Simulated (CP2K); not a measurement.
# PM6 run of InHF (SMILES [F][InH])

What is the vertical ionisation energy of InHF at PM6? 

The results are computed with CP2K 2026.2.

## (1) Starting point

InHF: 3 atoms, total charge 0, spin state doublet. As SMILES, `[F][InH]`. The coordinates come from a PBE0-D4/def2-TZVP relaxation.

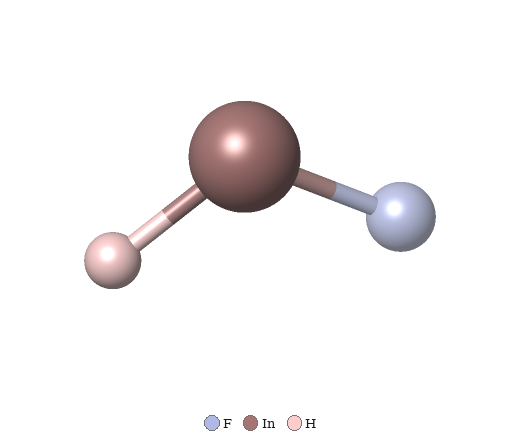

Viewed from a chosen angle; fluorine light blue, indium brown, hydrogen pink.

## (2) The energy at PM6

Input file qs.inp:

```
&FORCE_EVAL
  METHOD Quickstep
  &DFT
    CHARGE 0
    MULTIPLICITY 2
    UKS T
    ! Quickstep
    &QS
      METHOD PM6
      EPS_DEFAULT 1.0E-10
      &SE
        &COULOMB
          CUTOFF [angstrom] 50
          RC_RANGE [angstrom] 0
        &END
        &EXCHANGE
          CUTOFF [angstrom] 50
          RC_RANGE [angstrom] 0
        &END
      &END
    &END
    &POISSON
      PERIODIC NONE
      POISSON_SOLVER ANALYTIC
    &END
    &SCF
      SCF_GUESS ATOMIC
      EPS_SCF 1.0E-06
      MAX_SCF 40
      &OT ON
        MINIMIZER DIIS
        PRECONDITIONER FULL_ALL
      &END
      &OUTER_SCF
        EPS_SCF 1.0E-06
        MAX_SCF 8
      &END
    &END
    ! extra output
    &PRINT
      &MOMENTS
        PERIODIC F
        REFERENCE COM
        MAX_MOMENT 1
      &END
      &MO_CUBES
        NLUMO 3
        NHOMO -1
        WRITE_CUBE F
      &END
      &HIRSHFELD OFF
      &END
    &END
  &END
  &SUBSYS
    ! box in angstrom
    &CELL
      ABC [angstrom] 13.7 14.4 13.2
      PERIODIC NONE
    &END
    &COORD
      UNIT bohr
      F      2.0567779     1.8698840     1.3120368
      In    -0.9873819     0.6710417    -0.4626050
      H     -1.0901830    -2.6633800    -0.8745653
    &END
    &TOPOLOGY
      &CENTER_COORDINATES
      &END
    &END
  &END
&END

&GLOBAL
  PROJECT_NAME qs
  RUN_TYPE ENERGY
  PRINT_LEVEL MEDIUM
&END
```

Launch:

```
$ OMP_NUM_THREADS=1 cp2k.psmp -i qs.inp > qs.out 2>&1
```

Log:

```text
CP2K| version string:                                       CP2K version 2026.2
[...]
 GLOBAL| Method name                                                        CP2K
[...]
 GLOBAL| Run type                                                         ENERGY
[...]
                             - Atoms:                                          3
[...]
                             - Spherical basis functions:                      9
[...]
 Number of electrons:                                                          6
[...]
     1 OT DIIS     0.15E+00    0.0     0.21080448       -18.6929966413 -1.87E+01
[...]
    38 OT DIIS     0.15E+00    0.0     0.00000082       -19.8048483458 -5.70E-11
  *** SCF run converged in    38 steps ***
  Core-core repulsion energy [eV]:                            183.47698478085840
  Core Hamiltonian energy [eV]:                              -914.08316816087847
  Two-electron integral energy [eV]:                          383.37770564297722
  Electronic energy [eV]:                                    -722.39431533938989
  Total energy [eV]:                                         -538.91733055853149
  Atomic reference energy [eV]:                               537.60461909086632
  Heat of formation [kcal/mol]:                               -30.27184798800927
[...]
 SE_DIPOLE| Moment [Debye]          3.24960093       1.64258408       1.93318922
 SE_DIPOLE| Derivative [a.u.]       0.00000000       0.00000000       0.00000000
 *** WARNING in qs_scf_post_se.F:140 :: Printing of MO cube files not ***
 *** implemented for Semi-Empirical method.                           ***
 ENERGY| Total FORCE_EVAL ( QS ) energy [hartree]            -19.804848345803077
[...]
```

It took 1.3 s on 1 thread of Intel Xeon 6975P-C (Granite Rapids), shared host; peak memory 0.18 GiB.

## (3) The singlet cation

Input file job.inp:

```
&GLOBAL
 PROJECT job
 RUN_TYPE ENERGY
 PRINT_LEVEL MEDIUM
&END GLOBAL

&FORCE_EVAL
 METHOD QS
 &DFT
  CHARGE 1
  ! Quickstep
  &QS
   METHOD PM6
   EPS_DEFAULT 1.0E-10
   &SE
    &COULOMB
     CUTOFF [angstrom] 50
     RC_RANGE [angstrom] 0
    &END COULOMB
    &EXCHANGE
     CUTOFF [angstrom] 50
     RC_RANGE [angstrom] 0
    &END EXCHANGE
   &END SE
  &END QS
  ! isolated system
  &POISSON
   PERIODIC NONE
   POISSON_SOLVER ANALYTIC
  &END POISSON
  &SCF
   SCF_GUESS ATOMIC
   EPS_SCF 1.0E-06
   MAX_SCF 50
   &OT
    MINIMIZER CG
    PRECONDITIONER FULL_SINGLE_INVERSE
   &END OT
   &OUTER_SCF
    EPS_SCF 1.0E-06
    MAX_SCF 10
   &END OUTER_SCF
  &END SCF
  &PRINT
   &MOMENTS
    PERIODIC F
    REFERENCE COM
    MAX_MOMENT 1
   &END MOMENTS
   &MO_CUBES
    NLUMO 5
    NHOMO -1
    WRITE_CUBE F
   &END MO_CUBES
   &HIRSHFELD OFF
   &END HIRSHFELD
  &END PRINT
 &END DFT
 &SUBSYS
  ! box in angstrom
  &CELL
   ABC 13.7 14.4 13.2
   PERIODIC NONE
  &END CELL
  &COORD
   UNIT bohr
   F      2.0567779     1.8698840     1.3120368
   In    -0.9873819     0.6710417    -0.4626050
   H     -1.0901830    -2.6633800    -0.8745653
  &END COORD
  &TOPOLOGY
   &CENTER_COORDINATES
   &END CENTER_COORDINATES
  &END TOPOLOGY
 &END SUBSYS
&END FORCE_EVAL
```

Launch:

```
$ OMP_NUM_THREADS=1 cp2k.psmp job.inp > job.out
```

Log:

```text
CP2K| version string:                                       CP2K version 2026.2
[...]
 GLOBAL| Method name                                                        CP2K
[...]
 GLOBAL| Run type                                                         ENERGY
[...]
                             - Atoms:                                          3
[...]
                             - Spherical basis functions:                      9
[...]
 Number of electrons:                                                         10
[...]
     1 OT CG       0.80E-01    0.0     0.66573588       -18.4173839883 -1.84E+01
[...]
    39 OT CG       0.15E+00    0.0     0.00000091       -19.4446408311 -6.27E-12
  *** SCF run converged in    39 steps ***
  Core-core repulsion energy [eV]:                            183.47698478085840
  Core Hamiltonian energy [eV]:                              -862.39989407950236
  Two-electron integral energy [eV]:                          299.61464738268654
  Electronic energy [eV]:                                    -712.59257038815906
  Total energy [eV]:                                         -529.11558560730066
  Atomic reference energy [eV]:                               537.60461909086632
  Heat of formation [kcal/mol]:                               195.76177820452611
[...]
 SE_DIPOLE| Moment [Debye]          2.67093899       0.89978848       1.54081105
 SE_DIPOLE| Derivative [a.u.]       0.00000000       0.00000000       0.00000000
 *** WARNING in qs_scf_post_se.F:140 :: Printing of MO cube files not ***
 *** implemented for Semi-Empirical method.                           ***
 ENERGY| Total FORCE_EVAL ( QS ) energy [hartree]            -19.444640831076875
[...]
```

Run time: 1.1 s. Hardware: 1 thread of Intel Xeon 6975P-C (Granite Rapids), shared host; peak memory 0.19 GiB.

## (4) Results

Level: PM6.

| quantity | value |
| --- | --- |
| doublet InHF: total energy | -19.80485 Eh |
| doublet InHF: dipole moment | 4.12 D |
| doublet InHF: heat of formation | -30.3 kcal/mol |
| singlet cation: total energy | -19.44464 Eh |
| singlet cation: heat of formation | 195.8 kcal/mol |
| vertical ionisation energy (to the singlet cation) | 9.802 eV |

In words: Removing an electron at fixed nuclei costs 9.80 eV (946 kJ/mol). Only the singlet of the ionised species was computed; a triplet could lie lower.
